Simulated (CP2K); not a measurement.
# BN2H7 (SMILES N[BH2-][NH3+]): PM6

What is the vertical singlet–triplet gap of BN2H7 at PM6? 

The calculation is run with CP2K 2026.2.

2 further runs of the same task are left out: 2 set aside as unsound or not needed.

## (1) The system as given

BN2H7: 10 atoms, total charge 0, spin state singlet. SMILES: `N[BH2-][NH3+]`. The coordinates come from a GFN2-xTB relaxation. This is one conformer, not always the lowest.

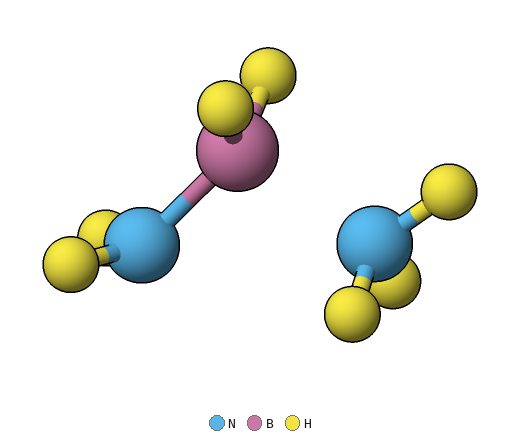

The structure, seen from a chosen angle (nitrogen blue, boron pink, hydrogen yellow).

## (2) Energy and forces at PM6

molecule.pdb reads:

```
HETATM    1 N    MOL A   1      -1.213   0.318  -0.529  1.00  0.00           N
HETATM    2 B    MOL A   1       0.260   0.420  -0.486  1.00  0.00           B
HETATM    3 N    MOL A   1       0.660  -0.637   0.856  1.00  0.00           N
HETATM    4 H    MOL A   1      -1.627  -0.128  -1.331  1.00  0.00           H
HETATM    5 H    MOL A   1      -1.745   1.141  -0.299  1.00  0.00           H
HETATM    6 H    MOL A   1       0.695   1.467  -0.120  1.00  0.00           H
HETATM    7 H    MOL A   1       0.842  -0.092  -1.390  1.00  0.00           H
HETATM    8 H    MOL A   1       0.343  -1.564   0.604  1.00  0.00           H
HETATM    9 H    MOL A   1       1.654  -0.629   1.046  1.00  0.00           H
HETATM   10 H    MOL A   1       0.131  -0.296   1.648  1.00  0.00           H
END
```

run.inp reads:

```
&GLOBAL
    PROJECT_NAME run
    RUN_TYPE ENERGY_FORCE
    PRINT_LEVEL MEDIUM
&END GLOBAL

&FORCE_EVAL
    METHOD Quickstep
    &DFT
        # Quickstep
        &QS
            METHOD PM6
            EPS_DEFAULT 1.0E-10
            &SE
                &COULOMB
                    CUTOFF [angstrom] 50
                    RC_RANGE [angstrom] 0
                &END COULOMB
                &EXCHANGE
                    CUTOFF [angstrom] 50
                    RC_RANGE [angstrom] 0
                &END EXCHANGE
            &END SE
        &END QS
        &POISSON
            PERIODIC NONE
            POISSON_SOLVER ANALYTIC
        &END POISSON
        &SCF
            SCF_GUESS ATOMIC
            EPS_SCF 1.0E-06
            MAX_SCF 150
            ADDED_MOS 4
            &DIAGONALIZATION
                ALGORITHM STANDARD
            &END DIAGONALIZATION
            &MIXING
                METHOD DIRECT_P_MIXING
                ALPHA 0.4
            &END MIXING
        &END SCF
        # extra output
        &PRINT
            &MOMENTS
                PERIODIC F
                REFERENCE COM
                MAX_MOMENT 1
            &END MOMENTS
            &MO ON
                ENERGIES T
                OCCUPATION_NUMBERS T
                NDIGITS 6
                &EACH
                    QS_SCF 0
                &END EACH
                ADD_LAST NUMERIC
            &END MO
            &HIRSHFELD OFF
            &END HIRSHFELD
        &END PRINT
    &END DFT
    &SUBSYS
        # box in angstrom
        &CELL
            ABC 11.4 11 11
            PERIODIC NONE
        &END CELL
        &TOPOLOGY
            COORD_FILE_NAME molecule.pdb
            COORD_FILE_FORMAT PDB
            CONN_FILE_FORMAT OFF
            &CENTER_COORDINATES
            &END CENTER_COORDINATES
        &END TOPOLOGY
    &END SUBSYS
    &PRINT
        &FORCES ON
        &END FORCES
    &END PRINT
&END FORCE_EVAL
```

Started as:

```bash
$ OMP_NUM_THREADS=1 cp2k.psmp -i run.inp -o run.out
```

Log (excerpt; [...] marks lines left out):

```text
CP2K| version string:                                       CP2K version 2026.2
[...]
 GLOBAL| Method name                                                        CP2K
[...]
 GLOBAL| Run type                                                   ENERGY_FORCE
[...]
                             - Atoms:                                         10
[...]
                             - Spherical basis functions:                     19
[...]
 Number of electrons:                                                         20
[...]
     1 P_Mix/Diag. 0.40E+00    0.0     0.81157594       -12.9531580899 -1.30E+01
[...]
    16 DIIS/Diag.  0.58E-06    0.0     0.00000091       -18.7786654670 -3.40E-11
  *** SCF run converged in    16 steps ***
  Core-core repulsion energy [eV]:                           1083.91258901351716
  Core Hamiltonian energy [eV]:                              -803.97000434579570
  Two-electron integral energy [eV]:                        -1581.87211800701925
  Electronic energy [eV]:                                   -1594.90606334930521
  Total energy [eV]:                                         -510.99347433578805
  Atomic reference energy [eV]:                               509.66856892119296
  Heat of formation [kcal/mol]:                               -30.55304710672444
[...]
 SE_DIPOLE| Moment [Debye]         -0.85711601       2.25334322      -2.87185043
 SE_DIPOLE| Derivative [a.u.]       0.00000000       0.00000000       0.00000000
 ENERGY| Total FORCE_EVAL ( QS ) energy [hartree]            -18.778665466980993
 FORCES| Atomic forces [hartree/bohr]
 FORCES|   Atom     x               y               z               |f|
 FORCES|      1 -2.36337832E-02 -2.54551272E-03  2.26433496E-04   2.37715506E-02
 FORCES|      2  1.38301513E-02 -1.17033240E-02  1.59715840E-02   2.41522747E-02
 FORCES|      3 -6.68806689E-03  1.66269108E-02 -2.12086505E-02   2.77667293E-02
 FORCES|      4  5.91747404E-03  1.10256731E-03  2.11342601E-03   6.37955509E-03
 FORCES|      5  6.16603756E-03 -1.52374312E-03 -1.31235369E-04   6.35287612E-03
 FORCES|      6  2.14638674E-03  4.01889430E-03  1.25944150E-03   4.72701600E-03
 FORCES|      7  2.74681899E-03 -1.76719991E-03 -3.79163639E-03   5.00444968E-03
 FORCES|      8  1.00207181E-03 -1.19179215E-03  2.72012026E-03   3.13425760E-03
 FORCES|      9 -2.65557720E-03 -5.90977579E-04  2.33059797E-04   2.73050575E-03
 FORCES|     10  1.16848692E-03 -2.42582298E-03  2.60745718E-03   3.74817446E-03
 FORCES| Sum    -4.30211422E-16  2.42861287E-16  1.21430643E-17
 FORCES| Total atomic force                                       4.94177019E-16
[...]
```

Wall time 0.99 s (1 thread of Intel Xeon 6975P-C (Granite Rapids), shared host); peak memory 0.18 GiB.

## (3) The triplet

molecule.pdb is that of step 2.

qs.inp reads:

```
&GLOBAL
   PROJECT qs
   RUN_TYPE ENERGY_FORCE
   PRINT_LEVEL MEDIUM
&END GLOBAL

&FORCE_EVAL
   METHOD Quickstep
   &DFT
      CHARGE 0
      MULTIPLICITY 3
      SPIN_POLARIZED T
      &QS
         METHOD PM6
         EPS_DEFAULT 1.0E-10
         &SE
            &COULOMB
               CUTOFF [angstrom] 50
               RC_RANGE [angstrom] 0
            &END COULOMB
            &EXCHANGE
               CUTOFF [angstrom] 50
               RC_RANGE [angstrom] 0
            &END EXCHANGE
         &END SE
      &END QS
      &POISSON
         PERIODIC NONE
         POISSON_SOLVER ANALYTIC
      &END POISSON
      ! SCF settings
      &SCF
         SCF_GUESS ATOMIC
         EPS_SCF 1.0E-06
         MAX_SCF 80
         ADDED_MOS 8
         &DIAGONALIZATION
            ALGORITHM STANDARD
         &END DIAGONALIZATION
         &MIXING
            METHOD DIRECT_P_MIXING
            ALPHA 0.4
         &END MIXING
      &END SCF
      ! extra output
      &PRINT
         &MOMENTS
            PERIODIC F
            REFERENCE COM
            MAX_MOMENT 1
         &END MOMENTS
         &MO ON
            ENERGIES T
            OCCUPATION_NUMBERS T
            NDIGITS 6
            &EACH
               QS_SCF 0
            &END EACH
            ADD_LAST NUMERIC
         &END MO
         &HIRSHFELD OFF
         &END HIRSHFELD
      &END PRINT
   &END DFT
   &SUBSYS
      ! vacuum box
      &CELL
         ABC [angstrom] 11.4 11 11
         PERIODIC NONE
      &END CELL
      &TOPOLOGY
         COORD_FILE_NAME molecule.pdb
         COORD_FILE_FORMAT PDB
         CONN_FILE_FORMAT OFF
         &CENTER_COORDINATES
         &END CENTER_COORDINATES
      &END TOPOLOGY
   &END SUBSYS
   &PRINT
      &FORCES ON
      &END FORCES
   &END PRINT
&END FORCE_EVAL
```

Started as:

```bash
$ OMP_NUM_THREADS=1 cp2k.psmp -i qs.inp > qs.out 2>&1
```

Log (excerpt; [...] marks lines left out):

```text
CP2K| version string:                                       CP2K version 2026.2
[...]
 GLOBAL| Method name                                                        CP2K
[...]
 GLOBAL| Run type                                                   ENERGY_FORCE
[...]
                             - Atoms:                                         10
[...]
                             - Spherical basis functions:                     19
[...]
 Number of electrons:                                                         11
[...]
     1 P_Mix/Diag. 0.40E+00    0.0     0.41739068       -12.9531580899 -1.30E+01
[...]
    37 DIIS/Diag.  0.14E-06    0.0     0.00000052       -18.5765854688 -8.63E-12
  *** SCF run converged in    37 steps ***
  Core-core repulsion energy [eV]:                           1083.91258901351716
  Core Hamiltonian energy [eV]:                              -804.31375944381375
  Two-electron integral energy [eV]:                        -1570.18685500898209
  Electronic energy [eV]:                                   -1589.40718694830480
  Total energy [eV]:                                         -505.49459793478752
  Atomic reference energy [eV]:                               509.66856892119296
  Heat of formation [kcal/mol]:                                96.25406520715276
[...]
 SE_DIPOLE| Moment [Debye]         -1.03460751       0.42348028      -0.64469891
 SE_DIPOLE| Derivative [a.u.]       0.00000000       0.00000000       0.00000000
 ENERGY| Total FORCE_EVAL ( QS ) energy [hartree]            -18.576585468768521
[...]
```

Wall time 1.2 s (1 thread of Intel Xeon 6975P-C (Granite Rapids), shared host); peak memory 0.18 GiB.

## (4) What came out

At PM6:

| quantity | value |
| --- | --- |
| singlet: total energy | -18.77867 Eh |
| singlet: dipole moment | 3.75 D |
| singlet: HOMO energy | -8.56 eV |
| singlet: LUMO energy | 2.33 eV |
| singlet: HOMO–LUMO gap | 10.89 eV |
| singlet: heat of formation at this unrelaxed shape | -30.6 kcal/mol |
| singlet: largest force on an atom | 1.428 eV/Å |
| triplet: total energy | -18.57659 Eh |
| triplet: dipole moment | 1.29 D |
| triplet: HOMO energy (highest over α and β) | -4.41 eV |
| triplet: LUMO energy (lowest over α and β) | -2.81 eV |
| triplet: heat of formation at this unrelaxed shape | 96.3 kcal/mol |
| triplet: largest force on an atom | 5.635 eV/Å |
| vertical energy of the triplet above the singlet | 5.499 eV |

In words: At this shape the triplet lies 5.50 eV (127 kcal/mol) above the singlet. The largest force (singlet) is 1.43 eV/Å: the shape isn't a stationary point for this species at this level.
